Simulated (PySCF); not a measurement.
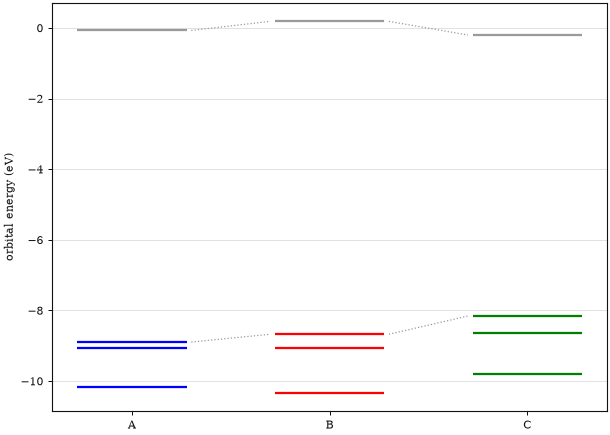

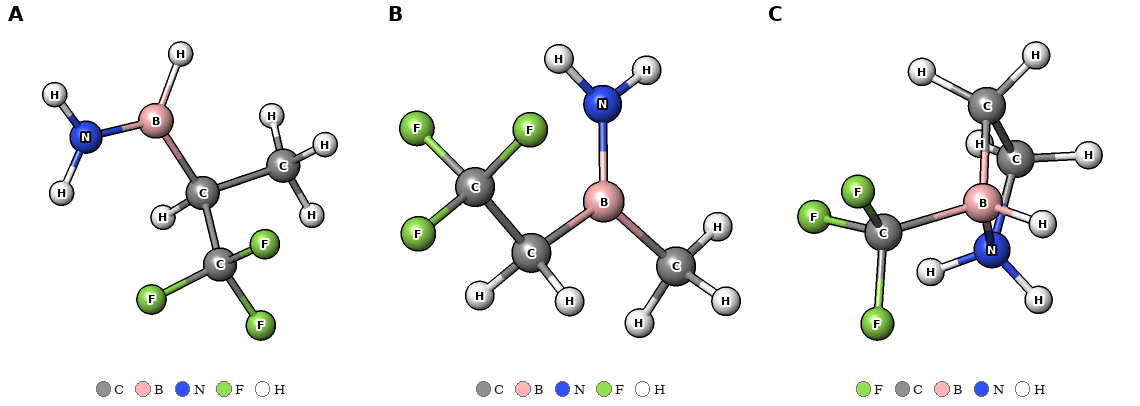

Related molecules: A is C₃H₇BF₃N, SMILES C[C@H](BN)C(F)(F)F; B is C₃H₇BF₃N, SMILES CB(N)CC(F)(F)F; C is C₃H₇BF₃N, SMILES FC(F)(F)[B@@H-]1CC[NH2+]1. Frontier orbital energies, PBE0/def2-SVPD, PySCF, at a GFN2-xTB geometry (no frequency check); drawn are at most three filled levels and, in grey, the LUMO with any level within 0.03 eV of it; dotted lines join the HOMOs and the LUMOs.

### What does the change do to the frontier levels?

From A to B the HOMO rises by 0.22 eV and the LUMO rises by 0.26 eV, so the separation goes from 8.82 to 8.86 eV. From A to C the HOMO rises by 0.74 eV and the LUMO falls by 0.13 eV, so the separation goes from 8.82 to 7.96 eV.

Limits of at least one run: empty levels above zero depend strongly on the basis; one conformer of a flexible molecule; the tight-binding geometry is rougher than a DFT one and adds to the error.

Time and hardware: 3 timed runs behind this (TDDFT PBE0/def2-SVPD; inputs of 15 atoms) needed 78 to 90 s of wall time each, on one thread of Arm Neoverse N1. The hosts were shared with other jobs.
